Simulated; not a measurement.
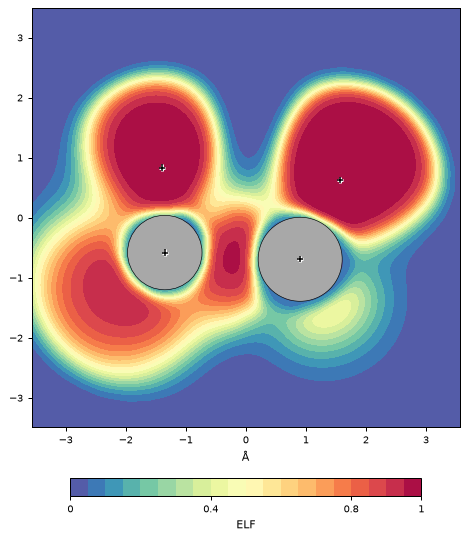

The ELF on a plane through atoms (crosses mark nuclei in the plane; grey discs cover the cores).

The calculation used RKS PBE0-D4/def2-TZVPP.

Candidates:
A. H5PSi···NH3
B. C4H12Si
C. CH6InN

### Which system is this?

Candidate A: H5PSi···NH3 on the plane of atoms Si1, P7 and H11, which holds Si, H and P. Si–P (2.26 Å): the ELF peaks at about 0.95 between the atoms, as expected for a shared electron pair. P–H (1.42 Å): the ELF climbs to about 1 towards the hydrogen, as it does in any bond to H.

Timing: 3 timed runs behind this (PBE0-D4/def2-TZVPP; inputs of 9 to 17 atoms) took 1.8 to 3.1 s of wall time each, on 4 to 8 threads of Arm Neoverse V1. The hosts were shared, and the program was a development build.
